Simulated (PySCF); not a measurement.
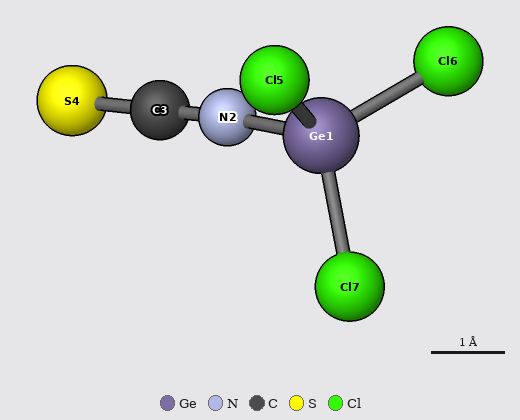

**Figure 1.** The input geometry (ball-and-stick view, seen at a tilt; atoms are numbered from 1 in the order of the input). Sticks mark near contacts. Bond lengths as drawn: Cl–Ge 2.12 Å, C–N 1.20 Å, C–S 1.57 Å and Ge–N 1.78 Å.

**CCl₃GeNS: excited-state calculation**

System: CCl₃GeNS (Ge(NCS)Cl3), SMILES S=C=[N][Ge]([Cl])([Cl])[Cl].
Method: TDDFT B3LYP/def2-SVPD, vertical, gas phase, core orbitals frozen in the response (PySCF 2.14.0).

The geometry comes from this level: PBE0-D3(BJ)/def2-SVP. It belongs to a series of runs on one base structure; here: one ligand: Cl to NCS.

What the program printed
```
coarse grid: 42984 points
cycle   1  E = -3947.9262223441  dE =  4.323e-01  |g| = 7.370e-01  |ddm| = 4.827e+00
cycle   2  E = -3947.7399131501  dE =  1.863e-01  |g| = 1.180e+00  |ddm| = 2.593e+00
cycle   3  E = -3948.0186996085  dE = -2.788e-01  |g| = 2.405e-01  |ddm| = 1.662e+00
cycle   4  E = -3948.0336597499  dE = -1.496e-02  |g| = 7.095e-02  |ddm| = 3.111e-01
cycle   5  E = -3948.0348170678  dE = -1.157e-03  |g| = 2.409e-02  |ddm| = 8.290e-02
cycle   6  E = -3948.0349442665  dE = -1.272e-04  |g| = 7.733e-03  |ddm| = 3.020e-02
cycle   7  E = -3948.0349593802  dE = -1.511e-05  |g| = 1.012e-03  |ddm| = 9.364e-03
cycle   8  E = -3948.0349596783  dE = -2.981e-07  |g| = 2.217e-04  |ddm| = 1.819e-03
final grid: 82224 points
cycle   9  E = -3948.0349363865  dE = -2.038e-08  |g| = 2.735e-04  |ddm| = 2.547e-03
cycle  10  E = -3948.0349363556  dE =  3.090e-08  |g| = 4.479e-04  |ddm| = 8.057e-04
cycle  11  E = -3948.0349364028  dE = -4.715e-08  |g| = 9.213e-05  |ddm| = 5.149e-04
cycle  12  E = -3948.0349364043  dE = -1.484e-09  |g| = 2.583e-05  |ddm| = 1.039e-04
cycle  13  E = -3948.0349364045  dE = -1.764e-10  |g| = 3.611e-06  |ddm| = 3.099e-05
```

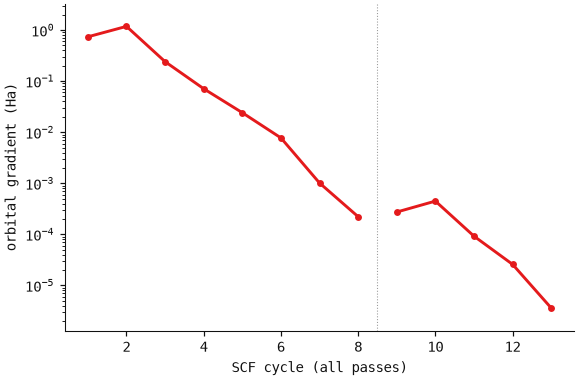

**Figure 2.** Convergence of the self-consistent field: orbital gradient against the SCF cycle. The dotted line marks the change from a coarse to the final integration grid. The first 8 cycles use a coarse grid, the final grid takes over at cycle 9, and the field converges after 13 cycles in all.

```
converged SCF energy = -3948.0349364045

Static polarisability (au): isotropic 115.750, principal 95.418 95.861 155.972

Singlet excitations
state   eV       nm        f      main configurations
  1   4.6265    268.0   0.00156   H->L 0.92
  2   4.6476    266.8   0.00275   H-1->L 0.96
  3   4.8782    254.2   0.00012   H-1->L+1 0.43, H->L+2 0.33, H->L+1 0.10
  4   5.0415    245.9   0.00018   H->L+2 0.41, H-1->L+1 0.36, H->L+1 0.11
  5   5.0434    245.8   0.00050   H-1->L+2 0.40, H->L+1 0.37, H->L+2 0.12
  6   5.8709    211.2   0.00000   H-2->L 0.99
  7   6.2031    199.9   0.02238   H-3->L 0.60, H-4->L 0.35
  8   6.2105    199.6   0.02418   H-4->L 0.59, H-3->L 0.35
  9   6.5652    188.9   0.02758   H-5->L 0.94
 10   6.5926    188.1   0.03308   H-6->L 0.93
 11   6.6091    187.6   0.30184   H-7->L 0.86
 12   6.7172    184.6   0.92420   H-1->L+2 0.29, H->L+1 0.28, H-7->L 0.12
 13   6.8705    180.5   0.01758   H->L+3 0.93
 14   6.8759    180.3   0.01873   H-1->L+3 0.93
 15   7.1369    173.7   0.00705   H-2->L+1 0.95

Triplet excitations (Tamm-Dancoff, eV): 4.2832 4.4518 4.4810 4.5946
```

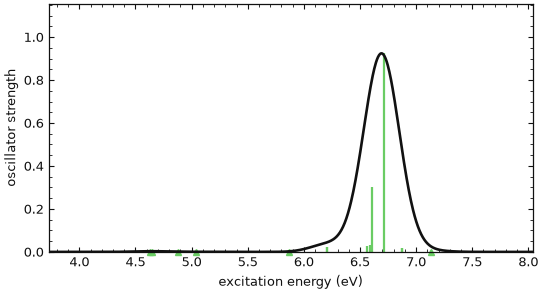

**Figure 3.** Computed excitations as sticks (degenerate states added up, dark ones marked on the axis), with a Gaussian envelope of 0.35 eV full width at half maximum, scaled to the tallest. Of the 15 states the lowest lies at 4.63 eV (f = 0.002); the strongest line is at 6.72 eV, or 185 nm (f = 0.924).

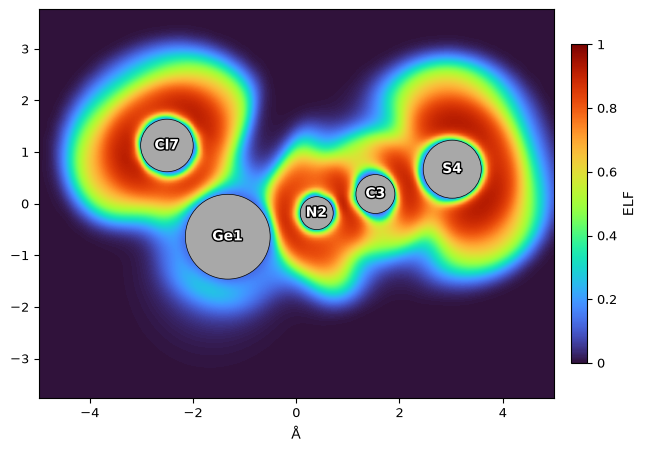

**Figure 4.** ELF on the plane of atoms N2, Ge1 and Cl7. Grey discs, where drawn, cover atomic cores. The section cuts through Ge, N, C, S and Cl sites. C–N (1.20 Å): the ELF peaks at about 0.90 between the atoms; a double or triple bond. C–S (1.57 Å): the ELF peaks at about 0.90 between the atoms, as expected for localised, shared-pair bonding. Ge–N (1.78 Å): the ELF peaks at about 0.90 in the valence shell of N, 0.6 Å from its nucleus, and is about 0.40 at the midpoint. Ge–Cl (2.12 Å): the ELF peaks at about 0.85 in the valence shell of Cl, 0.8 Å from its nucleus, and is about 0.65 at the midpoint.

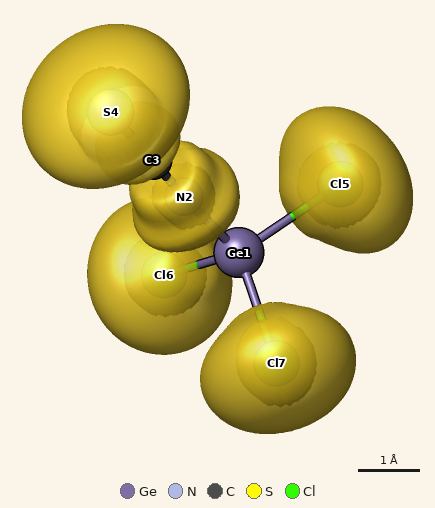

**Figure 5.** Isosurface of the ELF at 0.75 (yellow), seen at an oblique angle. Core shells and regions of very low density are left out. Values along some short contacts: C–N (1.20 Å): the ELF peaks at about 0.90 between the atoms; a multiple bond by its length, whose ELF region spreads away from the axis.

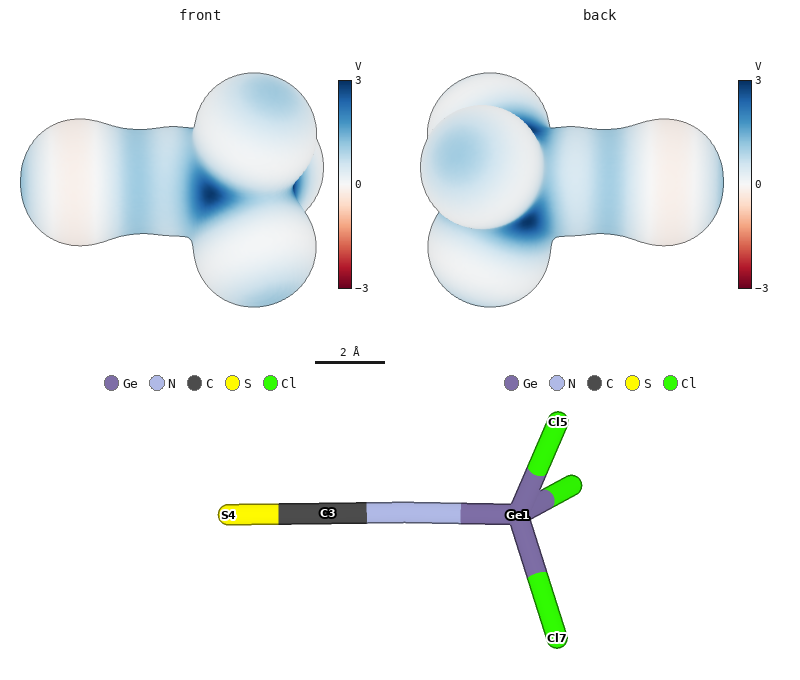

**Figure 6.** The electrostatic potential painted on the density surface at 0.004 e/bohr³, seen face on and from behind; the colour scale runs from red (negative) to blue (positive). The bare structure is drawn below in the same view. A positive charge is drawn to the negative regions and a negative charge to the positive ones.

This output came from the following input.

Input file
```
{"job": {"kind": "uv", "xc": "B3LYP", "basis": "def2-SVPD", "ip": false, "nstates": 15}, "charge": 0, "multiplicity": 1}
Ge    -0.017365    -0.019377    -1.040725
N     -0.001198     0.069708     0.739759
C      0.051555     0.028199     1.935807
S      0.118221    -0.020347     3.501283
Cl     1.983787    -0.044498    -1.745393
Cl    -1.017125     1.677598    -1.829321
Cl    -1.026015    -1.793284    -1.629970
```

The first line tells a small driver script what to run in PySCF; the rest is the geometry in Å.

Run as:
```bash
OMP_NUM_THREADS=1 python <driver script> task.json out
```

Key numbers

| quantity | value |
| --- | --- |
| outcome | converged |
| total energy | −3948.034936 hartree |
| HOMO | −7.86 eV |
| LUMO | −2.50 eV |
| dipole moment | 0.46 D |
| mean polarisability | 115.75 a.u. |
| lowest singlet excitation | 4.63 eV |
| hardware | 1 CPU thread, shared host |
| wall time | 82 s |
| peak memory | 0.83 GiB |

Spin–orbit coupling is left out, which matters for the heavy atoms.

Hardware used: one thread of AMD EPYC. The machine was shared with other jobs.
